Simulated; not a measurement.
# Where Na sits on Ti(0001)

Na atoms on one face of a Ti(0001) slab of four planes, one for every four atoms of the outermost plane. The atoms were relaxed with PBE. Deeper planes are drawn paler.

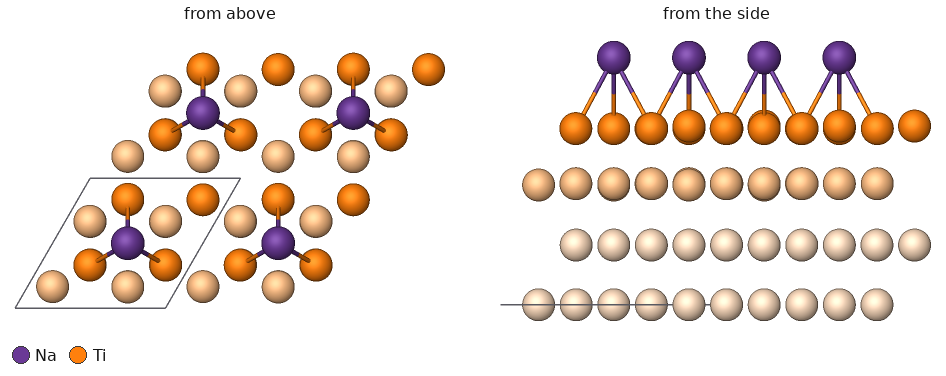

Each Na sits in a hollow between three atoms, 2.76 Å above the outermost plane of Ti, with Na–Ti distances of 3.27 Å. No atom of the second plane lies below it, which makes it the fcc hollow. Whether another site would be lower in energy isn't told by this run.

Cost of the run (relaxation of atoms and DOS, PBE, NaTi16, 17 atoms, k-mesh 6×6×1, cutoff 420 eV): 3.3 min of wall time on 2 threads of Arm Neoverse V1, shared host.
